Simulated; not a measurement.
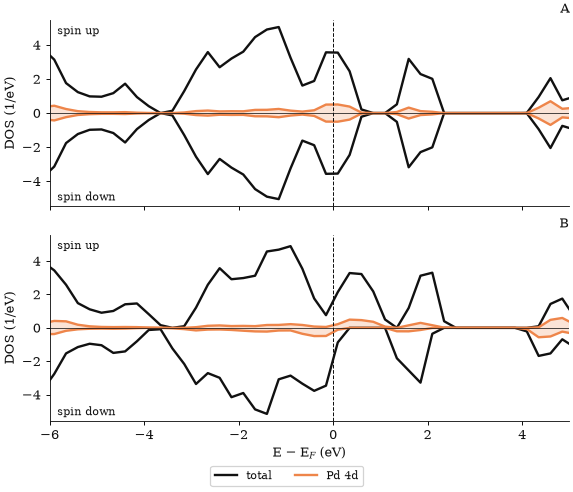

Spin-resolved densities of states of PdAuO6, space group R-3 (No. 148), 8 atoms in the cell, in two magnetic states on the same cell (spin down negative; each from its own Fermi level; a run without spin polarisation is drawn as two equal halves). Method: DFT with PBEsol, PAW plane waves, Ueff = 1.86 eV on Pd d; intersite V = 1.01 eV between Pd d and O p, spin-polarised, 5×5×4 k mesh, Fermi-Dirac smearing of 0.1 eV.

Which panel is which state: non-magnetic and ferromagnetic?

A is non-magnetic (metal); B is ferromagnetic (net moment 2.3 μB, local moments 2.4 μB in all, metal). Unequal spin channels mark a net moment; equal ones mean that moments cancel or are absent.

Which of these states is lowest in energy?

The two lowest lie within 8 meV an atom, the ferromagnetic one lower, which is too close to call at this level.

The structure was built from a prototype or by substitution, so it need not be a known phase. The atoms aren't at rest in this cell (largest force 5.8 eV/Å), so the relaxed material can differ. Spin-orbit coupling is left out, which matters for Au.

Of two timed runs behind this (inputs of 8 atoms), the shorter needed 2.7 min of wall time and the longer 4.5 min, on one thread (processor not recorded). The program was a development build.
